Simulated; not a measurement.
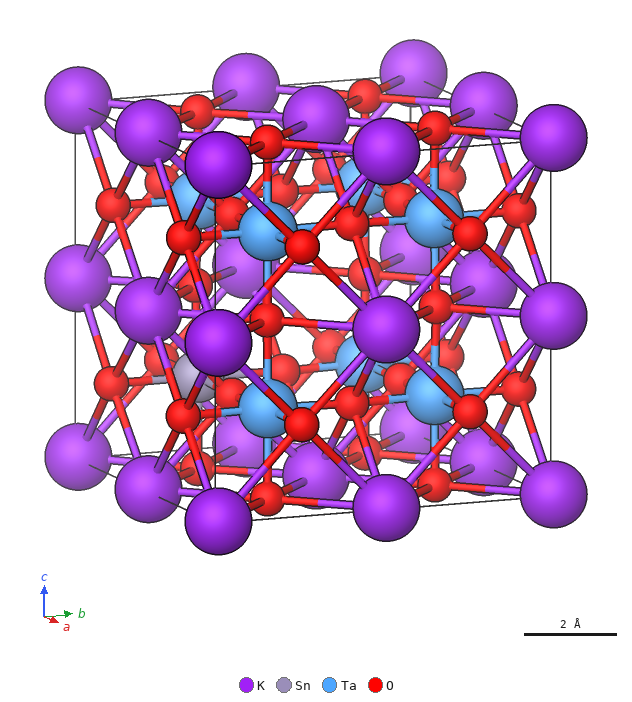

Figure 1. The input geometry (ball-and-stick view of the cell of the calculation, seen slightly off an axis). An atom can appear more than once, as a periodic image.

K₇SnTa₇O₂₄ (charge +1): single-point calculation (part 1 of 2)

System: K₇SnTa₇O₂₄ (defect cell, 39 atoms in the cell, total charge +1).
Method: DFT, HSE06, PAW, plane waves (unnamed code).

Figures and captions count atoms from 1; the log counts them from 0 in places.

**Input**
```yaml
crystal:
  lattice:
    - [7.970878, 0.000000, 0.000000]
    - [0.000000, 7.970878, 0.000000]
    - [0.000000, 0.000000, 7.970878]
  atoms:
    - { symbol: K, position: [0.006227, 0.006568, 0.005852] }
    - { symbol: K, position: [0.006075, 0.006502, 0.506636] }
    - { symbol: K, position: [0.006128, 0.507406, 0.005737] }
    - { symbol: K, position: [0.006612, 0.507046, 0.506274] }
    - { symbol: K, position: [0.507035, 0.006502, 0.005687] }
    - { symbol: K, position: [0.506654, 0.006946, 0.506252] }
    - { symbol: K, position: [0.506664, 0.507036, 0.006209] }
    - { symbol: Sn, position: [0.258067, 0.258458, 0.257668], spin: 0.143 }
    - { symbol: Ta, position: [0.258593, 0.258952, 0.754086] }
    - { symbol: Ta, position: [0.258600, 0.754870, 0.258189] }
    - { symbol: Ta, position: [0.258139, 0.755648, 0.754881] }
    - { symbol: Ta, position: [0.754485, 0.259016, 0.258193] }
    - { symbol: Ta, position: [0.755292, 0.258489, 0.754897] }
    - { symbol: Ta, position: [0.755299, 0.755705, 0.257750] }
    - { symbol: Ta, position: [0.754300, 0.754704, 0.753908] }
    - { symbol: O, position: [0.257279, 0.257622, 0.999660], spin: 0.143 }
    - { symbol: O, position: [0.252358, 0.252734, 0.512744], spin: 0.143 }
    - { symbol: O, position: [0.256760, 0.757477, 0.005198] }
    - { symbol: O, position: [0.255033, 0.758673, 0.507142] }
    - { symbol: O, position: [0.757069, 0.257153, 0.005187] }
    - { symbol: O, position: [0.758269, 0.255413, 0.507144] }
    - { symbol: O, position: [0.756463, 0.756814, 0.006436] }
    - { symbol: O, position: [0.759088, 0.759441, 0.506523] }
    - { symbol: O, position: [0.000058, 0.257560, 0.256897], spin: 0.143 }
    - { symbol: O, position: [0.005572, 0.257143, 0.756681] }
    - { symbol: O, position: [0.005580, 0.757462, 0.256346] }
    - { symbol: O, position: [0.006816, 0.756810, 0.756097] }
    - { symbol: O, position: [0.513145, 0.252729, 0.251963], spin: 0.143 }
    - { symbol: O, position: [0.507526, 0.255434, 0.757873] }
    - { symbol: O, position: [0.507526, 0.758649, 0.254625] }
    - { symbol: O, position: [0.506907, 0.759439, 0.758692] }
    - { symbol: O, position: [0.257268, 0.000439, 0.256904], spin: 0.143 }
    - { symbol: O, position: [0.256725, 0.005957, 0.756712] }
    - { symbol: O, position: [0.252295, 0.513536, 0.251972], spin: 0.143 }
    - { symbol: O, position: [0.255038, 0.507900, 0.757895] }
    - { symbol: O, position: [0.757105, 0.005957, 0.256350] }
    - { symbol: O, position: [0.756446, 0.007202, 0.756113] }
    - { symbol: O, position: [0.758264, 0.507913, 0.254636] }
    - { symbol: O, position: [0.759093, 0.507282, 0.758706] }
  symmetry: { detect: false }
kpoints:
  mp_grid: { grid: [1, 1, 1], shift: [0.25, 0.25, 0.25] }
hamiltonian:
  xc: hse06
total_charge: 1
magnetization:
  spin_polarized: true
scf:
  occupations: { method: fermi_dirac, width: 0.01 }
output:
  forces: true
  eigenvalues: true
  populations: true
  charged_corrections: { epsilon: 200 }
  eigenstates: { kpoints: [[0.25, 0.25, 0.25]], e_range: [-6.0, 6.0], localisation: true }
```

Hardware: 1 × NVIDIA H100 80GB HBM3, 4 threads of AMD EPYC, 45 GiB of memory available, shared host.

Launched with:
```bash
dft run in.yaml --threads 4 --pin off --max-ram 42750MiB --runs-dir r --events-out ev --progress --plain --backend cuda --devices 0, --max-vram 37GiB
```

**Output**
```
Pseudopotentials: kind: paw
Functional definition: HSE06
  parameter a = 0.25
  parameter omega = 0.11/bohr
  exchange = pbe_x - a*pbe_x_sr(omega) + a*exact_x_sr(omega)
  correlation = pbe_c
Crystal: 39 atoms, lattice volume = 506.429 Å³
Basis set: ecut = 420 eV, 9843 PW (Γ), exchange–correlation on 108×108×108 points (8 copies of the dense FFT grid, shifted against one another)
Bands: 196, of which v1, the nominal top of the filled ones, is band 156 counted from 1 (155 counted from 0)
Symmetry: 1 space group operations
k-points: 1
Non-local potential: K, projectors of the file, l = 0: 3, l = 1: 2, l = 2: 2
Non-local potential: Sn, projectors of the file, l = 0: 2, l = 1: 2, l = 2: 2, l = 3: 2
Non-local potential: Ta, projectors of the file, l = 0: 3, l = 1: 2, l = 2: 2, l = 3: 1
Non-local potential: O, projectors of the file, l = 0: 2, l = 1: 2, l = 2: 1
PAW form: soft (Blöchl's): semilocal exchange-correlation on the pseudo side does not see the compensation charge
PAW frozen core: K, regenerated for the run's functional, and the local potential with it (the file was generated under x = pbe(κ = 0.804, μ = 0.2195149727645171), c = pbe(β = 0.06672455060314922))
PAW frozen core: Sn, regenerated for the run's functional, and the local potential with it (the file was generated under x = pbe(κ = 0.804, μ = 0.2195149727645171), c = pbe(β = 0.06672455060314922))
PAW frozen core: Ta, regenerated for the run's functional, and the local potential with it (the file was generated under x = pbe(κ = 0.804, μ = 0.2195149727645171), c = pbe(β = 0.06672455060314922))
PAW frozen core: O, regenerated for the run's functional, and the local potential with it (the file was generated under x = pbe(κ = 0.804, μ = 0.2195149727645171), c = pbe(β = 0.06672455060314922))
PAW one-centre angular grid: K, 110 points (default); XC on 64 Gauss nodes
PAW one-centre angular grid: Sn, 590 points (default); XC on 64 Gauss nodes
PAW one-centre angular grid: Ta, 590 points (default); XC on 64 Gauss nodes
PAW one-centre angular grid: O, 110 points (default); XC on 96 Gauss nodes
Initial density: superposition of atomic densities (chi_scale 0.1, normalization cell, long waves kept (reshape's long-wave potential 0.21 eV rms))
Starting moments: Σ|m| = 1.001 μB on 7 of 39 sites
Initial wavefunctions: pseudopotential atomic-orbital guess
Functional: x = pbe(κ = 0.804, μ = 0.2195149727645171), c = pbe(β = 0.06672455060314922), warm-up for x = pbe(κ = 0.804, μ = 0.2195149727645171) + 0.25 (exact − pbe) at short range (hse, ω = 0.20786987370883472 Å⁻¹), c = pbe(β = 0.06672455060314922); HSE06 as pw.x's `hse` composes it (authors' and Libxc's form: `xc: wpbeh`)
iter 1 solved again at ethr=9.62e-3 eV; its pass at ethr=1.00e-1 eV (dr2=2.99e1 eV) is discarded
SCF iter   1: F=—  HF=-99984.386183 eV  |F-HF|=—  |Δ(HF+E_count)|=         —  Δρ=3.76e-2 (↑3.21e-2 ↓3.76e-2)  dr2=3.05e1  dr2_m=6.45e-1  M=2.943 μB ∫|m|=2.977 μB  β_m=0.30  ethr=9.62e-3  ⟨swp⟩=8.0  Hψ=2018  notcnv=0
preconditioner: auto → none  [insulator: Δε(μ)=0.079 eV  Ē_g=14.178 eV  σ=0.010 eV  W_gap=0.96  n_scr=146 (ndim 8)  ℏωp=25.6 eV  f_vac=0.018  D(μ)=5.55/eV (n_scr^D=26)]
SCF iter   2: F=—  HF=-99980.571045 eV  |F-HF|=—  |Δ(HF+E_count)|=    3.82e0  Δρ=3.48e-2 (↑2.71e-2 ↓3.48e-2)  dr2=2.40e1  dr2_m=1.89e-1  M=0.454 μB ∫|m|=0.737 μB  β_m=0.30  ethr=9.62e-3  ⟨swp⟩=7.0  Hψ=1031  notcnv=0
SCF iter   3: F=—  HF=-99978.387152 eV  |F-HF|=—  |Δ(HF+E_count)|=    2.18e0  Δρ=2.60e-2 (↑1.64e-2 ↓2.60e-2)  dr2=1.06e1  dr2_m=4.34e-1  M=2.976 μB ∫|m|=3.083 μB  β_m=0.30  ethr=7.71e-3  ⟨swp⟩=7.0  Hψ=942  notcnv=0
SCF iter   4: F=—  HF=-99977.610136 eV  |F-HF|=—  |Δ(HF+E_count)|=   7.77e-1  Δρ=2.69e-2 (↑1.29e-2 ↓2.69e-2)  dr2=9.25e0  dr2_m=4.35e-1  M=2.998 μB ∫|m|=3.195 μB  β_m=0.30  ethr=3.40e-3  ⟨swp⟩=7.0  Hψ=955  notcnv=0
SCF iter   5: F=—  HF=-99976.839166 eV  |F-HF|=—  |Δ(HF+E_count)|=   7.71e-1  Δρ=1.49e-2 (↑6.46e-3 ↓1.49e-2)  dr2=2.02e0  dr2_m=2.59e-1  M=2.750 μB ∫|m|=3.065 μB  β_m=0.30  ethr=2.97e-3  ⟨swp⟩=5.0  Hψ=847  notcnv=0
SCF iter   6: F=—  HF=-99976.939292 eV  |F-HF|=—  |Δ(HF+E_count)|=   1.00e-1  Δρ=1.21e-2 (↑5.54e-3 ↓1.21e-2)  dr2=1.50e0  dr2_m=1.49e-1  M=3.000 μB ∫|m|=3.338 μB  β_m=0.30  ethr=6.51e-4  ⟨swp⟩=7.0  Hψ=899  notcnv=0
iter 7 solved again at ethr=4.31e-5 eV; its pass at ethr=4.83e-4 eV (dr2=1.34e-1 eV) is discarded
SCF iter   7: F=—  HF=-99976.854563 eV  |F-HF|=—  |Δ(HF+E_count)|=   8.47e-2  Δρ=5.06e-3 (↑3.44e-3 ↓5.06e-3)  dr2=1.36e-1  dr2_m=5.07e-2  M=3.000 μB ∫|m|=3.385 μB  β_m=0.30  ethr=4.31e-5  ⟨swp⟩=8.0  Hψ=1722  notcnv=0  defer=4
SCF iter   8: F=—  HF=-99976.873706 eV  |F-HF|=—  |Δ(HF+E_count)|=   1.91e-2  Δρ=6.54e-3 (↑2.48e-3 ↓6.54e-3)  dr2=3.36e-1  dr2_m=6.82e-2  M=3.000 μB ∫|m|=3.443 μB  β_m=0.30  ethr=4.31e-5  ⟨swp⟩=6.0  Hψ=1019  notcnv=0
Mixer restart at iter 8: flushing history
spin-set hold released at iteration 8 (site moments contracting): the magnetisation degrees of freedom join the quasi-Newton model from the next iteration; the mixer history was flushed
SCF iter   9: F=—  HF=-99977.077593 eV  |F-HF|=—  |Δ(HF+E_count)|=   2.04e-1  Δρ=1.12e-2 (↑3.43e-3 ↓1.12e-2)  dr2=1.87e0  dr2_m=9.83e-2  M=3.000 μB ∫|m|=3.501 μB  β_m=0.16  ethr=4.31e-5  ⟨swp⟩=7.0  Hψ=1178  notcnv=0  recentre
SCF iter  10: F=—  HF=-99976.862886 eV  |F-HF|=—  |Δ(HF+E_count)|=   2.15e-1  Δρ=2.63e-3 (↑1.99e-3 ↓2.63e-3)  dr2=2.13e-2  dr2_m=1.87e-2  M=3.000 μB ∫|m|=3.469 μB  β_m=0.44  ethr=4.31e-5  ⟨swp⟩=7.5  Hψ=1119  notcnv=0
SCF iter  11: F=—  HF=-99976.887718 eV  |F-HF|=—  |Δ(HF+E_count)|=   2.48e-2  Δρ=7.17e-3 (↑1.42e-3 ↓7.17e-3)  dr2=4.82e-1  dr2_m=6.54e-2  M=3.000 μB ∫|m|=3.531 μB  β_m=0.22  ethr=6.86e-6  ⟨swp⟩=8.0  Hψ=1105  notcnv=0  recentre
SCF iter  12: F=—  HF=-99976.873075 eV  |F-HF|=—  |Δ(HF+E_count)|=   1.46e-2  Δρ=2.62e-3 (↑1.57e-3 ↓2.62e-3)  dr2=6.13e-2  dr2_m=1.15e-2  M=3.000 μB ∫|m|=3.513 μB  β_m=0.10  ethr=6.86e-6  ⟨swp⟩=7.0  Hψ=1092  notcnv=0
SCF iter  13: F=—  HF=-99976.873027 eV  |F-HF|=—  |Δ(HF+E_count)|=   4.78e-5  Δρ=1.85e-3 (↑1.00e-3 ↓1.85e-3)  dr2=1.51e-2  dr2_m=7.97e-3  M=3.000 μB ∫|m|=3.547 μB  β_m=0.15  ethr=6.86e-6  ⟨swp⟩=6.0  Hψ=860  notcnv=0
SCF iter  14: F=—  HF=-99976.880369 eV  |F-HF|=—  |Δ(HF+E_count)|=   7.34e-3  Δρ=3.80e-3 (↑3.73e-4 ↓3.80e-3)  dr2=1.39e-1  dr2_m=1.67e-2  M=3.000 μB ∫|m|=3.608 μB  β_m=0.09  ethr=4.86e-6  ⟨swp⟩=6.0  Hψ=833  notcnv=0  recentre
SCF iter  15: F=—  HF=-99976.875511 eV  |F-HF|=—  |Δ(HF+E_count)|=   4.86e-3  Δρ=5.17e-4 (↑4.81e-4 ↓5.17e-4)  dr2=5.49e-4  dr2_m=1.05e-3  M=3.000 μB ∫|m|=3.599 μB  β_m=0.14  ethr=4.86e-6  ⟨swp⟩=5.5  Hψ=826  notcnv=0
SCF iter  16: F=—  HF=-99976.876194 eV  |F-HF|=—  |Δ(HF+E_count)|=   6.83e-4  Δρ=3.46e-4 (↑2.11e-4 ↓3.46e-4)  dr2=5.17e-4  dr2_m=2.07e-4  M=3.000 μB ∫|m|=3.633 μB  β_m=0.21  ethr=1.76e-7  ⟨swp⟩=3.5  Hψ=943  notcnv=0
SCF iter  17: F=—  HF=-99976.876243 eV  |F-HF|=—  |Δ(HF+E_count)|=   4.94e-5  Δρ=2.40e-4 (↑1.08e-4 ↓2.40e-4)  dr2=3.48e-4  dr2_m=7.96e-5  M=3.000 μB ∫|m|=3.641 μB  β_m=0.19  ethr=1.66e-7  ⟨swp⟩=3.0  Hψ=717  notcnv=0
SCF iter  18: F=—  HF=-99976.876247 eV  |F-HF|=—  |Δ(HF+E_count)|=   4.18e-6  Δρ=1.04e-4 (↑4.96e-5 ↓1.04e-4)  dr2=6.32e-5  dr2_m=1.67e-5  M=3.000 μB ∫|m|=3.647 μB  β_m=0.24  ethr=1.12e-7  ⟨swp⟩=2.0  Hψ=705  notcnv=0
Initial density: handed on by an earlier stage of this run
Starting moments: Σ|m| = 1.001 μB on 7 of 39 sites; this step starts from the density that it was given
Initial wavefunctions: those handed on with the density
Functional: x = pbe(κ = 0.804, μ = 0.2195149727645171) + 0.25 (exact − pbe) at short range (hse, ω = 0.20786987370883472 Å⁻¹), c = pbe(β = 0.06672455060314922); HSE06 as pw.x's `hse` composes it (authors' and Libxc's form: `xc: wpbeh`)
Exchange kernel: α = 0.2500, screened, ω = 0.2079 Å⁻¹, Wigner–Seitz truncation, v(0) = 776.2498 eV·Å³, q-mesh 1×1×1, nearest image of the exchange supercell L = 7.97 Å, pair-density grid 40×40×40, without the augmentation charges, whose exchange is taken in its separable form (sized by the pseudopotential files, 54×54×54 at the most)
Frozen-core exchange: fock
preconditioner: auto → none  [insulator: Δε(μ)=0.516 eV  Ē_g=16.118 eV  σ=0.010 eV  W_gap=1.00  n_scr=146 (ndim 8)  ℏωp=25.6 eV  f_vac=0.043  D(μ)=0.00/eV (n_scr^D=0)]
Mixer restart at iter 13: flushing history
hybrid outer 1: dexx = +4.247e-1 eV, tail = 9.25e-4 eV
preconditioner: auto → none  [insulator: Δε(μ)=0.608 eV  Ē_g=15.962 eV  σ=0.010 eV  W_gap=1.00  n_scr=146 (ndim 8)  ℏωp=25.6 eV  f_vac=0.044  D(μ)=0.00/eV (n_scr^D=0)]
SCF iter   2: F=—  HF=-99984.799437 eV  |F-HF|=—  |Δ(HF+E_count)|=   3.23e-3  Δρ=6.71e-5 (↑5.63e-5 ↓6.71e-5)  dr2=3.76e-5  dr2_m=1.10e-5  M=3.000 μB ∫|m|=4.278 μB  β_m=0.30  ethr=7.31e-8  ⟨swp⟩=4.0  Hψ=943  notcnv=0
SCF iter   3: F=—  HF=-99984.799473 eV  |F-HF|=—  |Δ(HF+E_count)|=   3.55e-5  Δρ=5.56e-5 (↑4.66e-5 ↓5.56e-5)  dr2=3.07e-5  dr2_m=5.92e-6  M=3.000 μB ∫|m|=4.278 μB  β_m=0.41  ethr=7.94e-9  ⟨swp⟩=4.5  Hψ=862  notcnv=0
SCF iter   4: F=—  HF=-99984.799474 eV  |F-HF|=—  |Δ(HF+E_count)|=   1.36e-6  Δρ=5.78e-5 (↑2.63e-5 ↓5.78e-5)  dr2=2.89e-5  dr2_m=4.92e-6  M=3.000 μB ∫|m|=4.278 μB  β_m=0.36  ethr=7.94e-9  ⟨swp⟩=4.5  Hψ=873  notcnv=0
SCF iter   5: F=—  HF=-99984.799474 eV  |F-HF|=—  |Δ(HF+E_count)|=   8.44e-8  Δρ=4.69e-5 (↑1.94e-5 ↓4.69e-5)  dr2=1.33e-5  dr2_m=3.73e-6  M=3.000 μB ∫|m|=4.278 μB  β_m=0.68  ethr=7.41e-9  ⟨swp⟩=3.0  Hψ=709  notcnv=0  defer=2
SCF iter   6: F=—  HF=-99984.799480 eV  |F-HF|=—  |Δ(HF+E_count)|=   6.14e-6  Δρ=3.77e-5 (↑2.93e-5 ↓3.77e-5)  dr2=3.37e-5  dr2_m=3.42e-7  M=3.000 μB ∫|m|=4.277 μB  β_m=0.49  ethr=3.56e-9  ⟨swp⟩=4.5  Hψ=944  notcnv=0
SCF iter   7: F=—  HF=-99984.799477 eV  |F-HF|=—  |Δ(HF+E_count)|=   3.92e-6  Δρ=1.57e-5 (↑1.25e-5 ↓1.57e-5)  dr2=3.61e-6  dr2_m=2.90e-7  M=3.000 μB ∫|m|=4.277 μB  β_m=0.50  ethr=3.56e-9  ⟨swp⟩=4.0  Hψ=804  notcnv=0
SCF iter   8: F=—  HF=-99984.799476 eV  |F-HF|=—  |Δ(HF+E_count)|=   2.51e-7  Δρ=1.48e-5 (↑4.36e-6 ↓1.48e-5)  dr2=1.53e-6  dr2_m=3.14e-7  M=3.000 μB ∫|m|=4.277 μB  β_m=0.54  ethr=1.09e-9  ⟨swp⟩=3.5  Hψ=861  notcnv=0
SCF iter   9: F=—  HF=-99984.799476 eV  |F-HF|=—  |Δ(HF+E_count)|=   1.73e-7  Δρ=1.07e-5 (↑3.40e-6 ↓1.07e-5)  dr2=9.14e-7  dr2_m=1.62e-7  M=3.000 μB ∫|m|=4.277 μB  β_m=0.56  ethr=3.83e-10  ⟨swp⟩=5.0  Hψ=874  notcnv=0  defer=4
SCF iter  10: F=—  HF=-99984.799477 eV  |F-HF|=—  |Δ(HF+E_count)|=   6.89e-8  Δρ=6.22e-6 (↑2.28e-6 ↓6.22e-6)  dr2=3.89e-7  dr2_m=5.00e-8  M=3.000 μB ∫|m|=4.277 μB  β_m=0.47  ethr=2.37e-10  ⟨swp⟩=5.5  Hψ=880  notcnv=0
SCF iter  11: F=—  HF=-99984.799477 eV  |F-HF|=—  |Δ(HF+E_count)|=   2.76e-8  Δρ=5.15e-6 (↑1.75e-6 ↓5.15e-6)  dr2=2.87e-7  dr2_m=2.52e-8  M=3.000 μB ∫|m|=4.277 μB  β_m=0.46  ethr=1.03e-10  ⟨swp⟩=5.0  Hψ=862  notcnv=0
SCF iter  12: F=—  HF=-99984.799477 eV  |F-HF|=—  |Δ(HF+E_count)|=   2.02e-8  Δρ=1.60e-6 (↑9.56e-7 ↓1.60e-6)  dr2=1.12e-8  dr2_m=5.93e-9  M=3.000 μB ∫|m|=4.277 μB  β_m=0.60  ethr=7.83e-11  ⟨swp⟩=5.5  Hψ=787  notcnv=0
SCF iter  13: F=—  HF=-99984.799477 eV  |F-HF|=—  |Δ(HF+E_count)|=   6.91e-9  Δρ=6.10e-7 (↑5.47e-7 ↓6.10e-7)  dr2=5.66e-9  dr2_m=6.08e-10  M=3.000 μB ∫|m|=4.277 μB  β_m=0.59  ethr=7.18e-12 (applied; sched 2.89e-12)  ⟨swp⟩=6.0  Hψ=985  notcnv=0
SCF iter  14: F=—  HF=-99984.799477 eV  |F-HF|=—  |Δ(HF+E_count)|=  4.51e-10  Δρ=7.67e-7 (↑3.10e-7 ↓7.67e-7)  dr2=6.46e-9  dr2_m=6.78e-10  M=3.000 μB ∫|m|=4.277 μB  β_m=0.47  ethr=5.52e-12 (applied; sched 1.60e-12)  ⟨swp⟩=5.0  Hψ=767  notcnv=0  defer=4
```

The HSE06 single point behind this (39 atoms in its input) took 32 s of wall time on one NVIDIA H100 GPU, with 4 threads of AMD EPYC 7R13. The machine was shared, so the time is rough. The unnamed code was a development build.
